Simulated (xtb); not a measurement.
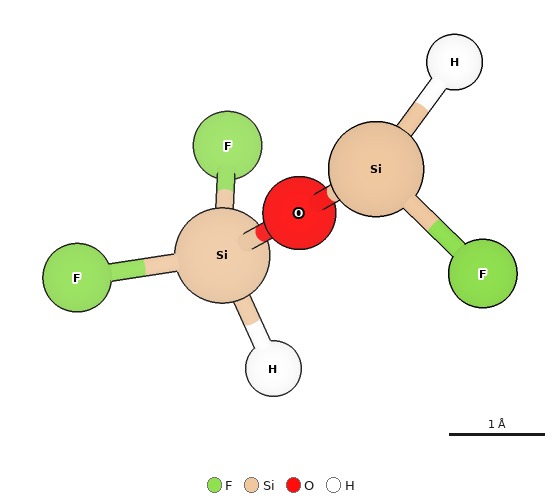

*The structure as given in the input (ball-and-stick view, seen at a tilt).*

Calculation of the molecule and its ions, with input and output: Si2H2OF3

Si2H2OF3, multiplicity 2, SMILES F[SiH]O[SiH](F)F, computed with GFN1-xTB (xtb 6.7.1).

The geometry was optimised with GFN1-xTB.

**Input file (coord)**
```
$coord
      2.371946437108     -4.299429289704      2.193046064889  f
      2.906342087891     -1.331595513718      1.886740357349  si
      0.397088150568     -0.008258103165      0.516405458076  o
     -2.063732106181      1.324055506480     -0.805987089414  si
     -1.236939132135      2.789575910650     -3.276048106912  f
     -3.246681762936      3.354131590382      1.041163505624  f
      4.817270939635     -1.339740233315     -0.114290636017  h
     -3.945294613949     -0.488720970351     -1.441067348117  h
$end
```

**File .CHRG**
```
0
```

**File .UHF**
```
1
```

Machine: 1 thread of Intel Xeon @ 2.70GHz, 189 GiB of memory available, shared host.

Launch command:
```bash
xtb --acc 10 --gfn 1 --vipea --parallel 1 -- coord > coord.out 2> xtb.err
```

**The program's output**
```
* xtb version 6.7.1
   ID    Z sym.   atoms
    1    9 f      1, 5, 6
    2   14 si     2, 4
    3    8 o      3
    4    1 h      7, 8

           -------------------------------------------------
          |                Calculation Setup                |
           -------------------------------------------------

          program call               : xtb --acc 10 --gfn 1 --vipea --parallel 1 -- coord
          coordinate file            : coord
          omp threads                :                     1

           -------------------------------------------------
          |                 G F N 1 - x T B                 |
           -------------------------------------------------

      * Hamiltonian:
        H0-scaling (s, p, d)           1.850000    2.250000    2.000000
        zeta-weighting                 0.000000
      * Dispersion:
        s8                             2.400000
        a1                             0.630000
        a2                             5.000000
        s9                             0.000000
      * Repulsion:
        kExp                           1.500000
        rExp                           1.000000
      * Coulomb:
        alpha                          2.000000
        third order                    atomic
        anisotropic                    false
      * Halogen bond correction:
        rad-scale                      1.300000
        damping                        0.440000

          ...................................................
          :                      SETUP                      :
          :.................................................:
          :  # basis functions                  40          :
          :  # atomic orbitals                  38          :
          :  # shells                           18          :
          :  # electrons                        37          :
          :  # halogen bonds                     0          :
          :  max. iterations                   250          :
          :  Hamiltonian                  GFN1-xTB          :
          :  restarted?                      false          :
          :  GBSA solvation                  false          :
          :  PC potential                    false          :
          :  electronic temp.          300.0000000     K    :
          :  accuracy                   10.0000000          :
          :  -> integral cutoff          0.2000000E+02      :
          :  -> integral neglect         0.1000000E-06      :
          :  -> SCF convergence          0.1000000E-04 Eh   :
          :  -> wf. convergence          0.2000000E-03 e    :
          :  Broyden damping             0.4000000          :
          :  net charge                          0          :
          :  unpaired electrons                  1          :
          ...................................................

 iter      E             dE          RMSdq      gap      omega  full diag
   1    -25.3071809 -0.253072E+02  0.785E+00    4.66       0.0  T
   2    -25.3184320 -0.112511E-01  0.448E+00    4.66       1.0  T
   3    -25.3166902  0.174181E-02  0.597E-01    4.63       1.0  T
   4    -25.3198032 -0.311300E-02  0.267E-01    4.65       1.0  T
   5    -25.3201478 -0.344616E-03  0.883E-02    4.66       1.0  T
   6    -25.3202134 -0.656469E-04  0.166E-02    4.65       2.1  T
   7    -25.3202143 -0.898084E-06  0.457E-03    4.65       7.7  T
   8    -25.3202146 -0.232240E-06  0.925E-04    4.65      38.2  T
   9    -25.3202146 -0.117051E-07  0.201E-04    4.65     175.5  T

   *** convergence criteria satisfied after 9 iterations ***

         #    Occupation            Energy/Eh            Energy/eV
      -------------------------------------------------------------
         1        2.0000           -0.8302067             -22.5911
       ...           ...                  ...                  ...
        13        2.0000           -0.5361559             -14.5895
        14        2.0000           -0.5237227             -14.2512
        15        2.0000           -0.5193531             -14.1323
        16        2.0000           -0.5185683             -14.1110
        17        2.0000           -0.4930970             -13.4179
        18        2.0000           -0.4786239             -13.0240
        19        1.0000           -0.3323442              -9.0435 (HOMO)
        20                         -0.1613075              -4.3894 (LUMO)
        21                         -0.1463725              -3.9830
        22                         -0.1074091              -2.9228
        23                         -0.0922704              -2.5108
        24                         -0.0681944              -1.8557
       ...                                ...                  ...
        38                          1.5184392              41.3188
      -------------------------------------------------------------
                  HL-Gap            0.1710366 Eh            4.6541 eV
             Fermi-level           -0.3261549 Eh           -8.8751 eV

 SCC (total)                   0 d,  0 h,  0 min,  0.018 sec
 SCC setup                      ...        0 min,  0.000 sec (  1.000%)
 Dispersion                     ...        0 min,  0.000 sec (  0.285%)
 classical contributions        ...        0 min,  0.000 sec (  0.124%)
 integral evaluation            ...        0 min,  0.005 sec ( 26.137%)
 iterations                     ...        0 min,  0.005 sec ( 27.096%)
 molecular gradient             ...        0 min,  0.008 sec ( 43.239%)
 printout                       ...        0 min,  0.000 sec (  1.986%)

         :::::::::::::::::::::::::::::::::::::::::::::::::::::
         ::                     SUMMARY                     ::
         :::::::::::::::::::::::::::::::::::::::::::::::::::::
         :: total energy             -25.235555227331 Eh    ::
         :: gradient norm              0.000170087410 Eh/a0 ::
         :: HOMO-LUMO gap              4.654143676736 eV    ::
         ::.................................................::
         :: SCC energy               -25.320214586011 Eh    ::
         :: -> electrostatic           0.058374877770 Eh    ::
         :: repulsion energy           0.087084980172 Eh    ::
         :: dispersion energy         -0.002425621492 Eh    ::
         :: halogen bond corr.         0.000000000000 Eh    ::
         :: add. restraining           0.000000000000 Eh    ::
         :: total charge              -0.000000000000 e     ::
         :::::::::::::::::::::::::::::::::::::::::::::::::::::

           -------------------------------------------------
          |        vertical delta SCC IP calculation        |
           -------------------------------------------------

 iter      E             dE          RMSdq      gap      omega  full diag
   1    -24.7981969 -0.247982E+02  0.202E+00    3.98       0.0  T
   2    -24.8397584 -0.415616E-01  0.171E+00    1.69       1.0  T
   3    -24.8608724 -0.211140E-01  0.103E+00    2.03       1.0  T
   4    -24.8609340 -0.616000E-04  0.380E-01    1.32       1.0  T
   5    -24.8623174 -0.138337E-02  0.169E-01    1.64       1.0  T
   6    -24.8625579 -0.240456E-03  0.541E-02    1.61       1.0  T
   7    -24.8625810 -0.230921E-04  0.214E-02    1.61       1.7  T
   8    -24.8625868 -0.586955E-05  0.676E-03    1.61       5.2  T
   9    -24.8625872 -0.328055E-06  0.138E-03    1.61      25.6  T
  10    -24.8625872 -0.408908E-07  0.589E-04    1.61      60.1  T
     SCC iter.                  ...        0 min,  0.005 sec
     gradient                   ...        0 min,  0.008 sec
------------------------------------------------------------------------
empirical IP shift (eV):    4.8455
delta SCC IP (eV):    7.6072
------------------------------------------------------------------------
           -------------------------------------------------
          |        vertical delta SCC EA calculation        |
           -------------------------------------------------

 iter      E             dE          RMSdq      gap      omega  full diag
   1    -25.4311026 -0.254311E+02  0.386E+00    4.38       0.0  T
   2    -25.5133632 -0.822606E-01  0.279E+00    4.14       1.0  T
   3    -25.5325418 -0.191786E-01  0.194E+00    4.39       1.0  T
   4    -25.5335762 -0.103441E-02  0.100E+00    4.02       1.0  T
   5    -25.5347944 -0.121819E-02  0.558E-01    4.35       1.0  T
   6    -25.5364624 -0.166803E-02  0.842E-02    4.33       1.0  T
   7    -25.5364881 -0.256165E-04  0.235E-02    4.32       1.5  T
   8    -25.5364902 -0.212424E-05  0.850E-03    4.32       4.2  T
   9    -25.5364904 -0.176311E-06  0.256E-03    4.32      13.8  T
  10    -25.5364904 -0.524766E-07  0.112E-03    4.32      31.5  T
  11    -25.5364904 -0.180482E-07  0.125E-04    4.32     282.5  T
     SCC iter.                  ...        0 min,  0.005 sec
     gradient                   ...        0 min,  0.008 sec
------------------------------------------------------------------------
empirical EA shift (eV):    4.8455
delta SCC EA (eV):    1.0397
------------------------------------------------------------------------
           -------------------------------------------------
          |                Property Printout                |
           -------------------------------------------------

    * Orbital Energies and Occupations

         #    Occupation            Energy/Eh            Energy/eV
      -------------------------------------------------------------
         1        2.0000           -0.6815611             -18.5462
       ...           ...                  ...                  ...
         7        2.0000           -0.4029604             -10.9651
         8        2.0000           -0.3996991             -10.8764
         9        2.0000           -0.3899274             -10.6105
        10        2.0000           -0.3863476             -10.5131
        11        2.0000           -0.3728510             -10.1458
        12        2.0000           -0.3598793              -9.7928
        13        2.0000           -0.3474097              -9.4535
        14        2.0000           -0.3331407              -9.0652
        15        2.0000           -0.3263994              -8.8818
        16        2.0000           -0.3144025              -8.5553
        17        2.0000           -0.3075694              -8.3694
        18        2.0000           -0.2636319              -7.1738
        19        2.0000           -0.1130003              -3.0749 (HOMO)
        20                          0.0456544               1.2423 (LUMO)
        21                          0.0465568               1.2669
        22                          0.0609957               1.6598
        23                          0.0822651               2.2385
        24                          0.0977121               2.6589
        25                          0.1423973               3.8748
        26                          0.1878424               5.1115
        27                          0.2188368               5.9549
        28                          0.2340924               6.3700
        29                          0.3058486               8.3226
        30                          0.3308527               9.0030
       ...                                ...                  ...
        38                          1.6887675              45.9537
      -------------------------------------------------------------
                  HL-Gap            0.1586547 Eh            4.3172 eV
             Fermi-level           -0.0336729 Eh           -0.9163 eV

  Mulliken/CM5 charges         n(s)   n(p)   n(d)
     1f    -0.30570 -0.28450   1.779  5.527  0.000
     2si   -0.15910 -0.26401   1.388  2.092  0.679
     3o    -0.34554 -0.35788   1.628  4.718  0.000
     4si    0.53412  0.39520   0.929  1.404  1.133
     5f    -0.26151 -0.23867   1.765  5.497  0.000
     6f    -0.26419 -0.24134   1.766  5.499  0.000
     7h    -0.14818 -0.05832   1.148  0.000  0.000
     8h    -0.04989  0.04952   1.050  0.000  0.000

Wiberg/Mayer (AO) data.
largest (>0.10) Wiberg bond orders for each atom

 ---------------------------------------------------------------------------
     #   Z sym  total        # sym  WBO       # sym  WBO       # sym  WBO
 ---------------------------------------------------------------------------
     1   9 f    1.205 --     2 si   1.177
     2  14 si   3.290 --     1 f    1.177     7 h    1.016     3 o    0.998
     3   8 o    2.572 --     4 si   1.504     2 si   0.998
     4  14 si   4.960 --     3 o    1.504     5 f    1.208     6 f    1.205
                             8 h    0.952
     5   9 f    1.271 --     4 si   1.208
     6   9 f    1.266 --     4 si   1.205
     7   1 h    1.036 --     2 si   1.016
     8   1 h    0.998 --     4 si   0.952
 ---------------------------------------------------------------------------

Topologies differ in total number of bonds
Writing topology from bond orders to xtbtopo.mol

 dipole moment from electron density (au)
     X       Y       Z
  -2.4539   0.6204  -2.1531  total (Debye):    8.446

           -------------------------------------------------
          | TOTAL ENERGY              -25.451831075760 Eh   |
          | GRADIENT NORM               0.111914929735 Eh/α |
          | HOMO-LUMO GAP               4.317212808444 eV   |
           -------------------------------------------------

------------------------------------------------------------------------
------------------------------------------------------------------------
 total:
 *  cpu-time:     0 d,  0 h,  0 min,  0.067 sec
 * ratio c/w:     0.990 speedup
 SCF:
 *  cpu-time:     0 d,  0 h,  0 min,  0.053 sec
 * ratio c/w:     0.987 speedup
```

**Standard error**
```
normal termination of xtb
```

**Key numbers**

```json
{"quantity": "outcome", "value": "converged"}
{"quantity": "electrons treated", "value": "37"}
{"quantity": "total energy", "value": "−25.235555 hartree"}
{"quantity": "dispersion energy", "value": "−0.002426 hartree"}
{"quantity": "basis functions", "value": "40"}
{"quantity": "peak memory", "value": "0.071 GiB"}
```

Settings noted for this run: method = gfn1-xtb; task = vipea; x = {"accuracy": 10}; geo = {"prev": "A"}. These settings are looser than, or depart from, a standard set-up, so the numbers are not reference values for this system. Also noted for this run: no spin polarisation: high-spin states lie too high.
